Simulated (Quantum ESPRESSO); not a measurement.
# Band gap under strain: 1T-SnO₂ monolayer

Runs of 1T-SnO₂ monolayer, by PBE in Quantum ESPRESSO; each point is a run of its own. Spin–orbit coupling is left out.

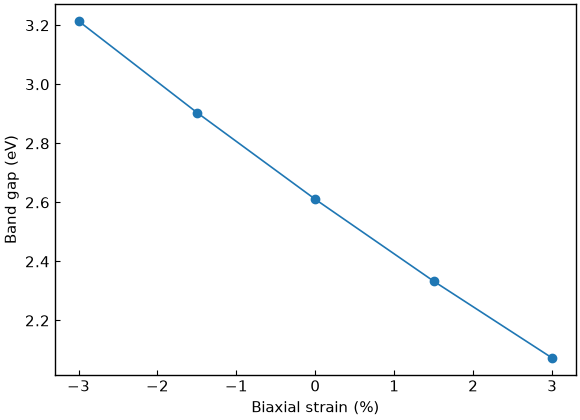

The gap is 2.61 eV in the starting cell, from which the strain counts, 3.21 eV at −3 % and 2.07 eV at +3 %. The gaps are taken between the mesh's k-points, so a finer mesh can make them a little smaller.

Values given without a source come from calculations.

The run (Quantum ESPRESSO, whole script of 5 runs, PBE, SnO2, k-mesh 12×12×1, cutoff 40 Ry) took 1.9 min on 2 MPI ranks of Intel Xeon Platinum 8488C (Sapphire Rapids), shared host.

[This study's Quantum ESPRESSO runs used version 7.5.]
